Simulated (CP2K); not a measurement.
**C7H8OSi (SMILES C1=C[C@H]2C=C[Si@H](C=C2)O1) at r2SCAN-D3(BJ)/TZV2P-GTH (core potential, electric field (0.01, 0, 0) a.u., ngrids 4)**

What is the vertical singlet–triplet gap of C7H8OSi at r2SCAN-D3(BJ)/TZV2P-GTH (core potential, electric field (0.01, 0, 0) a.u., ngrids 4)? 

Program for the calculation: CP2K 2026.2.

## 1. The system as given

C7H8OSi has 17 atoms, charge 0, and is taken as a singlet. As SMILES, `C1=C[C@H]2C=C[Si@H](C=C2)O1`. Geometry: relaxed at GFN2-xTB.

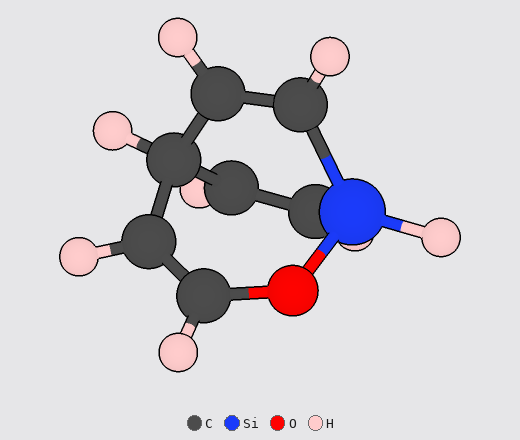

Viewed from a chosen angle; carbon dark grey, silicon blue, oxygen red, hydrogen pink.

## 2. A single-point energy at r2SCAN-D3(BJ)/TZV2P-GTH (core potential, electric field (0.01, 0, 0) a.u., ngrids 4)

gas.inp

```
&FORCE_EVAL
   METHOD Quickstep
   &DFT
      BASIS_SET_FILE_NAME GTH_BASIS_SETS
      POTENTIAL_FILE_NAME POTENTIAL_UZH
      &QS
         METHOD GAPW_XC
         EPS_DEFAULT 1.0E-10
      &END QS
      &MGRID
         CUTOFF 250
         REL_CUTOFF 50
         NGRIDS 4
      &END MGRID
      &POISSON
         PERIODIC NONE
         POISSON_SOLVER WAVELET
      &END POISSON
      &SCF
         SCF_GUESS ATOMIC
         EPS_SCF 1.0E-06
         MAX_SCF 40
         &OT
            MINIMIZER DIIS
            PRECONDITIONER FULL_ALL
         &END OT
         &OUTER_SCF
            EPS_SCF 1.0E-06
            MAX_SCF 5
         &END OUTER_SCF
      &END SCF
      &XC
         &XC_FUNCTIONAL
            &MGGA_X_R2SCAN
            &END MGGA_X_R2SCAN
            &MGGA_C_R2SCAN
            &END MGGA_C_R2SCAN
         &END XC_FUNCTIONAL
         &VDW_POTENTIAL
            POTENTIAL_TYPE PAIR_POTENTIAL
            &PAIR_POTENTIAL
               TYPE DFTD3(BJ)
               PARAMETER_FILE_NAME dftd3.dat
               REFERENCE_FUNCTIONAL r2SCAN
               R_CUTOFF 15
            &END PAIR_POTENTIAL
         &END VDW_POTENTIAL
      &END XC
      &EXTERNAL_POTENTIAL
         FUNCTION A*(X-B)
         PARAMETERS A B
         VALUES -0.01 6.25
         UNITS hartree*bohr^-1 angstrom
      &END EXTERNAL_POTENTIAL
      &PRINT
         &MOMENTS
            PERIODIC F
            REFERENCE COM
            MAX_MOMENT 1
         &END MOMENTS
         &MO_CUBES
            NLUMO 1
            NHOMO -1
            WRITE_CUBE F
         &END MO_CUBES
         &HIRSHFELD OFF
         &END HIRSHFELD
      &END PRINT
   &END DFT
   &SUBSYS
      &CELL
         ABC 12.5 12.5 12.5
         PERIODIC NONE
      &END CELL
      &COORD
         UNIT bohr
         C     -1.3463921    -3.3782823     0.0000000
         C     -2.7650284    -1.3095424     0.0000000
         C     -1.8408011     1.4107561     0.0000000
         C     -0.3455931     1.8773673     2.3858170
         C      1.9720993     0.9696941     2.7048784
         Si     3.0917053    -1.0456233     0.0000000
         C      1.9720993     0.9696941    -2.7048784
         C     -0.3455931     1.8773673    -2.3858170
         O      1.1952329    -3.5324273     0.0000000
         H     -2.2185574    -5.2338611     0.0000000
         H     -4.7877912    -1.5684916     0.0000000
         H     -3.5012279     2.6407978     0.0000000
         H     -1.3007741     2.9657173     3.8341031
         H      2.9888097     1.3231106     4.4377761
         H      5.5437195    -2.2551425     0.0000000
         H      2.9888097     1.3231106    -4.4377761
         H     -1.3007741     2.9657173    -3.8341031
      &END COORD
      &TOPOLOGY
         &CENTER_COORDINATES
         &END CENTER_COORDINATES
      &END TOPOLOGY
      &KIND C
         BASIS_SET TZV2P-GTH-q4
         POTENTIAL GTH-SCAN-q4
      &END KIND
      &KIND Si
         BASIS_SET TZV2P-GTH-q4
         POTENTIAL GTH-SCAN-q4
      &END KIND
      &KIND O
         BASIS_SET TZV2P-GTH-q6
         POTENTIAL GTH-SCAN-q6
      &END KIND
      &KIND H
         BASIS_SET TZV2P-GTH-q1
         POTENTIAL GTH-SCAN-q1
      &END KIND
   &END SUBSYS
&END FORCE_EVAL
&GLOBAL
   PROJECT gas
   RUN_TYPE ENERGY
   PRINT_LEVEL MEDIUM
&END GLOBAL
```

Run with:

```bash
$ OMP_NUM_THREADS=4 cp2k.psmp -i gas.inp > gas.out 2>&1
```

The log of the run:

```text
CP2K| version string:                                       CP2K version 2026.2
[...]
 GLOBAL| Method name                                                        CP2K
[...]
 GLOBAL| Run type                                                         ENERGY
[...]
 DFT| Spin restricted Kohn-Sham (RKS) calculation                            RKS
 DFT| Multiplicity                                                             1
[...]
 DFT| Charge                                                                   0
[...]
 FUNCTIONAL| MGGA_X_R2SCAN:
[...]
 FUNCTIONAL| MGGA_C_R2SCAN:
[...]
 QS| Method:                                                             GAPW_XC
[...]
 QS| Density cutoff [a.u.]:                                                125.0
[...]
 QS| Relative density cutoff [a.u.]:                                        25.0
[...]
                             - Atoms:                                         17
[...]
                             - Spherical basis functions:                    270
[...]
 Number of electrons:                                                         46
[...]
     1 OT DIIS     0.15E+00    2.0     0.09371089       -59.7787947176 -5.98E+01
[...]
    36 OT DIIS     0.15E+00    1.6     0.00000083       -64.3916782666 -1.99E-08
  *** SCF run converged in    36 steps ***
[...]
  Overlap energy of the core charge distribution:               0.00000450226589
  Self energy of the core charge distribution:               -158.03652073841070
  Core Hamiltonian energy:                                     47.33675744067317
  Hartree energy:                                              66.07217700891401
  Exchange-correlation energy:                                -19.49840014318216
  Dispersion energy:                                           -0.00628897669348
[...]
                     Mulliken Population Analysis
 #  Atom  Element  Kind  Atomic population                           Net charge
       1     C        1          3.815433                              0.184567
       2     C        1          3.965976                              0.034024
       3     C        1          4.348621                             -0.348621
       4     C        1          3.902437                              0.097563
       5     C        1          4.475465                             -0.475465
       6     Si       2          2.620993                              1.379007
       7     C        1          4.475457                             -0.475457
       8     C        1          3.902434                              0.097566
       9     O        3          6.650082                             -0.650082
      10     H        4          0.968340                              0.031660
      11     H        4          1.002385                             -0.002385
      12     H        4          0.889597                              0.110403
[...]
  Dipole moment [Debye]
    X=  0.2206364E+01 Y=  0.8298392E+00 Z= -0.1223488E-03  Total=      2.3572601
[...]
 WARNING : did not converge in ot_eigensolver
 number of iterations          299  exceeded maximum
 current gradient / target gradient   7.6024518465226144E-005  /    1.0000000000000001E-005
[...]
 HOMO - LUMO gap [eV] :    3.945608
 ENERGY| Total FORCE_EVAL ( QS ) energy [hartree]            -64.391678266644902
[...]
```

Wall time 70 s (4 threads of Intel Xeon Platinum 8375C at 2.90GHz (Ice Lake), shared host); peak memory 1 GiB.

## 3. The triplet, same level

run.inp

```
&GLOBAL
 PROJECT_NAME run
 RUN_TYPE ENERGY
 PRINT_LEVEL MEDIUM
&END

&FORCE_EVAL
 METHOD QS
 &DFT
  BASIS_SET_FILE_NAME GTH_BASIS_SETS
  POTENTIAL_FILE_NAME POTENTIAL_UZH
  CHARGE 0
  MULTIPLICITY 3
  UKS T
  # Quickstep
  &QS
   METHOD GAPW_XC
   EPS_DEFAULT 1.0E-10
  &END
  # real-space grids
  &MGRID
   CUTOFF 250
   REL_CUTOFF 50
   NGRIDS 4
  &END
  &POISSON
   PERIODIC NONE
   POISSON_SOLVER WAVELET
  &END
  # SCF settings
  &SCF
   SCF_GUESS ATOMIC
   EPS_SCF 1.0E-06
   MAX_SCF 50
   &OT ON
    MINIMIZER DIIS
    PRECONDITIONER FULL_ALL
   &END
   &OUTER_SCF
    EPS_SCF 1.0E-06
    MAX_SCF 8
   &END
  &END
  # functional
  &XC
   &XC_FUNCTIONAL
    &MGGA_X_R2SCAN
    &END
    &MGGA_C_R2SCAN
    &END
   &END
   &VDW_POTENTIAL
    POTENTIAL_TYPE PAIR_POTENTIAL
    &PAIR_POTENTIAL
     TYPE DFTD3(BJ)
     PARAMETER_FILE_NAME dftd3.dat
     REFERENCE_FUNCTIONAL r2SCAN
     R_CUTOFF 15
    &END
   &END
  &END
  &EXTERNAL_POTENTIAL
   FUNCTION A*(X-B)
   PARAMETERS A B
   VALUES -0.01 6.25
   UNITS hartree*bohr^-1 angstrom
  &END
  &PRINT
   &MOMENTS
    PERIODIC F
    REFERENCE COM
    MAX_MOMENT 1
   &END
   &MO_CUBES
    NLUMO 5
    NHOMO -1
    WRITE_CUBE F
   &END
   &HIRSHFELD OFF
   &END
  &END
 &END
 &SUBSYS
  &CELL
   ABC [angstrom] 12.5 12.5 12.5
   PERIODIC NONE
  &END
  &COORD
   UNIT bohr
   C     -1.3463921    -3.3782823     0.0000000
   C     -2.7650284    -1.3095424     0.0000000
   C     -1.8408011     1.4107561     0.0000000
   C     -0.3455931     1.8773673     2.3858170
   C      1.9720993     0.9696941     2.7048784
   Si     3.0917053    -1.0456233     0.0000000
   C      1.9720993     0.9696941    -2.7048784
   C     -0.3455931     1.8773673    -2.3858170
   O      1.1952329    -3.5324273     0.0000000
   H     -2.2185574    -5.2338611     0.0000000
   H     -4.7877912    -1.5684916     0.0000000
   H     -3.5012279     2.6407978     0.0000000
   H     -1.3007741     2.9657173     3.8341031
   H      2.9888097     1.3231106     4.4377761
   H      5.5437195    -2.2551425     0.0000000
   H      2.9888097     1.3231106    -4.4377761
   H     -1.3007741     2.9657173    -3.8341031
  &END
  &TOPOLOGY
   &CENTER_COORDINATES
   &END
  &END
  &KIND C
   BASIS_SET TZV2P-GTH-q4
   POTENTIAL GTH-SCAN-q4
  &END
  &KIND Si
   BASIS_SET TZV2P-GTH-q4
   POTENTIAL GTH-SCAN-q4
  &END
  &KIND O
   BASIS_SET TZV2P-GTH-q6
   POTENTIAL GTH-SCAN-q6
  &END
  &KIND H
   BASIS_SET TZV2P-GTH-q1
   POTENTIAL GTH-SCAN-q1
  &END
 &END
&END
```

Run with:

```bash
$ OMP_NUM_THREADS=4 cp2k.psmp -i run.inp -o run.out
```

The log of the run, cut to the lines that bear on the results:

```text
CP2K| version string:                                       CP2K version 2026.2
[...]
 GLOBAL| Method name                                                        CP2K
[...]
 GLOBAL| Run type                                                         ENERGY
[...]
 DFT| Spin unrestricted (spin-polarized) Kohn-Sham calculation               UKS
 DFT| Multiplicity                                                             3
[...]
 DFT| Charge                                                                   0
[...]
 FUNCTIONAL| MGGA_X_R2SCAN:
[...]
 FUNCTIONAL| MGGA_C_R2SCAN:
[...]
 QS| Method:                                                             GAPW_XC
[...]
 QS| Density cutoff [a.u.]:                                                125.0
[...]
 QS| Relative density cutoff [a.u.]:                                        25.0
[...]
                             - Atoms:                                         17
[...]
                             - Spherical basis functions:                    270
[...]
 Number of electrons:                                                         24
[...]
     1 OT DIIS     0.15E+00    3.2     0.04706844       -59.5147454021 -5.95E+01
[...]
    14 OT DIIS     0.15E+00    2.8     0.00000090       -64.2661944923 -1.66E-07
  *** SCF run converged in    14 steps ***
[...]
  Overlap energy of the core charge distribution:               0.00000450226589
  Self energy of the core charge distribution:               -158.03652073841070
  Core Hamiltonian energy:                                     47.54884790224556
  Hartree energy:                                              66.02381728238554
  Exchange-correlation energy:                                -19.53118596308017
  Dispersion energy:                                           -0.00628897669348
[...]
                     Mulliken Population Analysis
 #  Atom  Element  Kind  Atomic population (alpha,beta) Net charge  Spin moment
       1     C        1         1.944516     1.850547     0.204937     0.093969
       2     C        1         2.012406     1.951485     0.036110     0.060921
       3     C        1         2.144528     2.255302    -0.399830    -0.110775
       4     C        1         2.025838     1.861925     0.112237     0.163914
[...]
 HOMO - LUMO gap [eV] :    1.030326
 ENERGY| Total FORCE_EVAL ( QS ) energy [hartree]            -64.266194492338357
[...]
```

It took 5.4 min on 4 threads of Intel Xeon Platinum 8375C at 2.90GHz (Ice Lake), shared host; peak memory 1.3 GiB.

## 4. What came out

At r2SCAN-D3(BJ)/TZV2P-GTH (core potential, electric field (0.01, 0, 0) a.u., ngrids 4):

| quantity | value |
| --- | --- |
| singlet: total energy | -64.39168 Eh |
| singlet: dipole moment | 2.36 D |
| singlet: HOMO–LUMO gap | 3.95 eV |
| singlet: dispersion energy | -16.51 kJ/mol |
| triplet: total energy | -64.26619 Eh |
| triplet: dipole moment | 1.99 D |
| triplet: dispersion energy | -16.51 kJ/mol |
| triplet: ⟨S²⟩ | 2.015 |
| vertical energy of the triplet above the singlet | 3.415 eV |

At this shape the triplet lies 3.41 eV (79 kcal/mol) above the singlet.
